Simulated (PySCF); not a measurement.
# triplet TiHBrOF2: levels of theory compared

Wanted: a comparison of 5 runs (U-r2SCAN/def2-SVP, UB3LYP/def2-SVP, UPBE/def2-SVP, UPBE0/def2-SVP, UTPSS/def2-SVP) of triplet TiHBrOF2. Input form: a Python script.

Program for the calculation: PySCF 2.14.0.

4 further runs of the same task are left out: 4 set aside as unsound or not needed.

### Step 1. Starting point

TiHBrOF2 has 6 atoms, charge 0, and is taken as a triplet. SMILES of the parent species: `[OH][Ti]([F])([F])[Br]`. The shape is that of a PBE0-D4/def2-TZVP optimisation. This is one conformer, not always the lowest. That shape belongs to the parent species and isn't relaxed for this state.

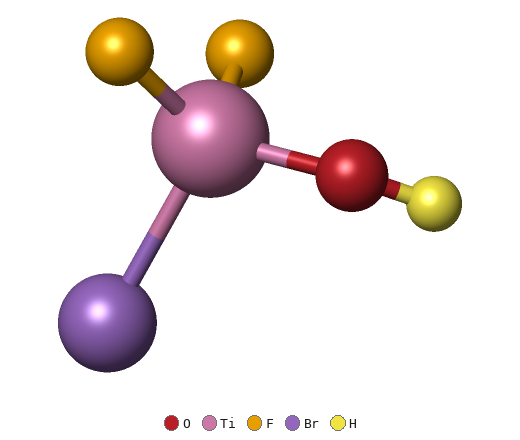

Viewed from a chosen angle; oxygen red, titanium pink, fluorine amber, bromine purple, hydrogen yellow.

### Step 2. The energy at U-r2SCAN/def2-SVP (run 1)

mol.xyz

```xyz
6

O     -0.274900    -0.033200     1.341100
Ti     0.197500    -0.170800    -0.345400
F     -1.109400    -0.878800    -1.258500
F      1.622700    -1.170700    -0.453700
Br     0.631200     1.969100    -1.211100
H     -1.024900     0.220300     1.881400
```

calc.py

```python
from pyscf import gto, dft

mol = gto.M(
    atom='mol.xyz',
    spin=2,
    basis='def2-svp',
    max_memory=1860,
    verbose=3,
    charge=0,
)

myscf = dft.UKS(mol, xc='r2scan')
myscf.conv_tol = 1e-10
myscf.grids.level = 5
myscf.kernel()
if not myscf.converged:
    myscf = myscf.newton().run(myscf.mo_coeff, myscf.mo_occ)

e_tot = myscf.e_tot
print(f'total energy: {e_tot:.8f} hartree')
```

On the command line:

```
OMP_NUM_THREADS=1 python calc.py
```

The program printed:

```text
WARN: HOMO -0.164068804117941 >= LUMO -0.346964873261971

WARN: HOMO -0.0241681609776405 >= LUMO -0.0562894803963507

WARN: HOMO 0.01451338137336 >= LUMO -0.228236189330328

WARN: HOMO -0.154420214229902 >= LUMO -0.280791380788135

WARN: HOMO -0.165863019760554 >= LUMO -0.301845921660847

WARN: HOMO -0.133744703072739 >= LUMO -0.299351955218162

WARN: HOMO -0.112739881441944 >= LUMO -0.298796331499497

WARN: HOMO -0.105821754984954 >= LUMO -0.29178730934446

WARN: HOMO -0.103153376672581 >= LUMO -0.297299749192033

WARN: HOMO -0.10186526207613 >= LUMO -0.295231898637768

WARN: HOMO -0.102073750848602 >= LUMO -0.295861310798847

WARN: HOMO -0.102645950905861 >= LUMO -0.29522426086342

WARN: HOMO -0.10386442988246 >= LUMO -0.294424308652418

WARN: HOMO -0.10341960995722 >= LUMO -0.294615686466812

WARN: HOMO -0.10356402261452 >= LUMO -0.294134914594908

WARN: HOMO -0.103787831398266 >= LUMO -0.294062181899976

WARN: HOMO -0.103861360577468 >= LUMO -0.294052609292601

WARN: HOMO -0.103767280171142 >= LUMO -0.294021142497032

WARN: HOMO -0.103817690878777 >= LUMO -0.294018409270089

WARN: HOMO -0.103848367666997 >= LUMO -0.294018209768618

WARN: HOMO -0.103846192874528 >= LUMO -0.294010851620629

WARN: HOMO -0.103848873241715 >= LUMO -0.294011075788529

WARN: HOMO -0.103848777505294 >= LUMO -0.294011415435062

WARN: HOMO -0.103849717164431 >= LUMO -0.29401098806278

WARN: HOMO -0.103849897024036 >= LUMO -0.29401085908738

WARN: HOMO -0.103849496472697 >= LUMO -0.294011058097301

WARN: HOMO -0.103849114811313 >= LUMO -0.29401088568175

converged SCF energy = -3698.46409920881  <S^2> = 2.0048688  2S+1 = 3.0032441
total energy: -3698.46409921 hartree
```

It took 3.9 min on 1 thread of Arm Neoverse V1, shared host; peak memory 0.64 GiB.

### Step 3. A single-point energy at UB3LYP/def2-SVP (run 2)

run.py

```python
from pyscf import gto, dft

mol = gto.Mole()
mol.atom = [
    ('O', (-0.274900, -0.033200, 1.341100)),
    ('Ti', (0.197500, -0.170800, -0.345400)),
    ('F', (-1.109400, -0.878800, -1.258500)),
    ('F', (1.622700, -1.170700, -0.453700)),
    ('Br', (0.631200, 1.969100, -1.211100)),
    ('H', (-1.024900, 0.220300, 1.881400)),
]
mol.verbose = 4
mol.basis = 'def2-svp'
mol.max_memory = 1860
mol.spin = 2
mol.build()

ks = dft.UKS(mol)
ks.xc = 'b3lyp'
ks.conv_tol = 1e-10
ks.grids.level = 5
ks.kernel()
if not ks.converged:
    ks = ks.newton().run(ks.mo_coeff, ks.mo_occ)

e_tot = ks.e_tot
print('E(%s) = %.9f' % ('B3LYP', e_tot))
```

On the command line:

```
OMP_NUM_THREADS=1 python run.py
```

The program printed:

```text
PySCF version 2.14.0

[... 68 lines left out ...]
[... the frontier-level lines of each cycle are left out ...]
[... 23 lines left out ...]
[... 23 lines left out ...]
[... 24 lines left out ...]
[... 23 lines left out ...]
[... 1 line left out ...]
cycle= 40 E= -3698.64777648641  delta_E= -1.66e-10  |g|= 2.56e-06  |ddm|= 0.000112


cycle= 41 E= -3698.64777648643  delta_E= -2.73e-11  |g|= 1.52e-06  |ddm|= 3.42e-05


Extra cycle  E= -3698.64777648643  delta_E= 6.37e-12  |g|= 3.02e-06  |ddm|= 8.92e-06
converged SCF energy = -3698.64777648643  <S^2> = 2.0054908  2S+1 = 3.0036583
E(B3LYP) = -3698.647776486
```

Run time: 3 min. Hardware: 1 thread of Arm Neoverse V1, shared host; peak memory 0.64 GiB.

### Step 4. The energy at UPBE/def2-SVP (run 3)

input.py

```python
from pyscf import gto, dft

molecule = gto.M(
    atom=[
    ('O', (-0.274900, -0.033200, 1.341100)),
    ('Ti', (0.197500, -0.170800, -0.345400)),
    ('F', (-1.109400, -0.878800, -1.258500)),
    ('F', (1.622700, -1.170700, -0.453700)),
    ('Br', (0.631200, 1.969100, -1.211100)),
    ('H', (-1.024900, 0.220300, 1.881400)),
],
    max_memory=1860,
    verbose=3,
    basis='def2-svp',
    spin=2,
)

mf = dft.UKS(molecule)
mf.xc = 'pbe'
mf.conv_tol = 1e-10
mf.grids.level = 5
mf.kernel()
if not mf.converged:
    mf = mf.newton().run(mf.mo_coeff, mf.mo_occ)

etot = mf.e_tot
print('Final energy', etot)
```

On the command line:

```
OMP_NUM_THREADS=1 python input.py
```

The program printed:

```text
WARN: HOMO -0.174016827439251 >= LUMO -0.331323521787224

WARN: HOMO -0.0076662220908732 >= LUMO -0.0211147340908138

WARN: HOMO -0.016983046120119 >= LUMO -0.244852741434632

WARN: HOMO -0.190023471692073 >= LUMO -0.281376730800049

WARN: HOMO -0.157049883806499 >= LUMO -0.305491181494749

WARN: HOMO -0.114263198239848 >= LUMO -0.280658068256953

WARN: HOMO -0.0988397386099455 >= LUMO -0.287504872964638

WARN: HOMO -0.092880653369563 >= LUMO -0.294899763173229

WARN: HOMO -0.0825124789832494 >= LUMO -0.289196364798513

WARN: HOMO -0.0831778706847217 >= LUMO -0.287353722251229

WARN: HOMO -0.0835779772724399 >= LUMO -0.287321775243784

WARN: HOMO -0.083463960470274 >= LUMO -0.287371768492831

WARN: HOMO -0.0836191222640887 >= LUMO -0.28704519092171

WARN: HOMO -0.0836601895594868 >= LUMO -0.286810346889319

WARN: HOMO -0.0837055986870485 >= LUMO -0.286797396373971

WARN: HOMO -0.0837214371401398 >= LUMO -0.286752859309889

WARN: HOMO -0.0837017791218058 >= LUMO -0.286752365745628

WARN: HOMO -0.083691459277226 >= LUMO -0.286758725505333

WARN: HOMO -0.0836968791995965 >= LUMO -0.28675916904015

WARN: HOMO -0.0836946658181659 >= LUMO -0.286760946381608

WARN: HOMO -0.0836947361673475 >= LUMO -0.286759806341232

WARN: HOMO -0.0836951309939837 >= LUMO -0.286759729269402

WARN: HOMO -0.0836950108210468 >= LUMO -0.286759913292753

converged SCF energy = -3697.7450168624  <S^2> = 2.002259  2S+1 = 3.0015056
Final energy -3697.7450168624005
```

It took 98 s on 1 thread of Arm Neoverse V1, shared host; peak memory 0.64 GiB.

Run 4 isn't shown in full; the table further down has it.

### Step 5. The energy at UTPSS/def2-SVP (run 5)

calc.py

```python
from pyscf import gto, dft

molecule = gto.M(
    atom='''
O     -0.519486    -0.062739     2.534312
Ti     0.373221    -0.322765    -0.652711
F     -2.096462    -1.660691    -2.378220
F      3.066459    -2.212302    -0.857369
Br     1.192795     3.721060    -2.288647
H     -1.936780     0.416307     3.555331
''',
    unit='bohr',
    verbose=3,
    max_memory=1860,
    basis='def2-svp',
    spin=2,
)

mf = dft.UKS(molecule)
mf.xc = 'tpss'
mf.grids.level = 5
mf.conv_tol = 1e-10
mf.kernel()
if not mf.converged:
    mf = mf.newton().run(mf.mo_coeff, mf.mo_occ)

e_tot = mf.e_tot
print('Final energy', e_tot)
```

On the command line:

```
OMP_NUM_THREADS=1 python calc.py
```

The program printed:

```text
WARN: HOMO -0.16899678123264 >= LUMO -0.336659012784898

WARN: HOMO -0.00802476255222873 >= LUMO -0.0314841804441439

WARN: HOMO -0.00740910280705176 >= LUMO -0.231611663162375

WARN: HOMO -0.192802836712549 >= LUMO -0.282815625640375

WARN: HOMO -0.161368073448806 >= LUMO -0.310306319791912

WARN: HOMO -0.107480555891122 >= LUMO -0.289249870453569

WARN: HOMO -0.105528761827844 >= LUMO -0.286802718702023

WARN: HOMO -0.0961969321612681 >= LUMO -0.2947803646278

WARN: HOMO -0.0922360683129155 >= LUMO -0.288940161629818

WARN: HOMO -0.0922887358288089 >= LUMO -0.288910889183459

WARN: HOMO -0.0924294980381801 >= LUMO -0.288958914271979

WARN: HOMO -0.0924853129785195 >= LUMO -0.288768246029405

WARN: HOMO -0.0931149162324068 >= LUMO -0.288034119028159

WARN: HOMO -0.0930820363841005 >= LUMO -0.287906588710982

WARN: HOMO -0.0930991508135937 >= LUMO -0.287771054073881

WARN: HOMO -0.0931254593730682 >= LUMO -0.287702775925804

WARN: HOMO -0.0931304215558781 >= LUMO -0.287675419439516

WARN: HOMO -0.093130065911653 >= LUMO -0.287663565209022

WARN: HOMO -0.0931320232920045 >= LUMO -0.287678717489553

WARN: HOMO -0.0931325208493705 >= LUMO -0.287669065011593

WARN: HOMO -0.0931279201430071 >= LUMO -0.287671886488846

WARN: HOMO -0.0931303230458878 >= LUMO -0.287670669593243

WARN: HOMO -0.0931299657239997 >= LUMO -0.287670541057496

WARN: HOMO -0.0931299834294905 >= LUMO -0.287670760447734

WARN: HOMO -0.093129970600641 >= LUMO -0.287670978924582

WARN: HOMO -0.093130175515058 >= LUMO -0.287670851046336

converged SCF energy = -3698.5849082338  <S^2> = 2.0032784  2S+1 = 3.0021848
Final energy -3698.5849082337954
```

Wall time 3.8 min (1 thread of Arm Neoverse V1, shared host); peak memory 0.64 GiB.

### Step 6. The series

| run | level | energy (Eh) | dipole moment (D) | HOMO energy (eV) | ⟨S²⟩ | wall time |
| --- | --- | --- | --- | --- | --- | --- |
| 1 | U-r2SCAN/def2-SVP | -3698.464099 | 3.58 | -2.83 | 2.005 | 3.9 min |
| 2 | UB3LYP/def2-SVP | -3698.647776 | 3.84 | -4.08 | 2.005 | 3 min |
| 3 | UPBE/def2-SVP | -3697.745017 | 3.28 | -2.28 | 2.002 | 98 s |
| 4 | UPBE0/def2-SVP | -3697.834409 | 3.97 | -4.51 | 2.007 | 2.9 min |
| 5 | UTPSS/def2-SVP | -3698.584908 | 3.37 | -2.53 | 2.003 | 3.8 min |

### Step 7. Summary of results

| quantity | value |
| --- | --- |
| run 5: total energy | -3698.58491 Eh |
| run 5: dipole moment | 3.37 D |
| run 5: HOMO energy (highest over α and β) | -2.53 eV |
| run 5: ⟨S²⟩ | 2.003 |

**Reading.** The dipole moment (its size) runs from 3.28 D (UPBE/def2-SVP) to 3.97 D (UPBE0/def2-SVP). Totals of different functionals can't be ranked against each other. All runs together took 15 min, the longest 3.9 min.
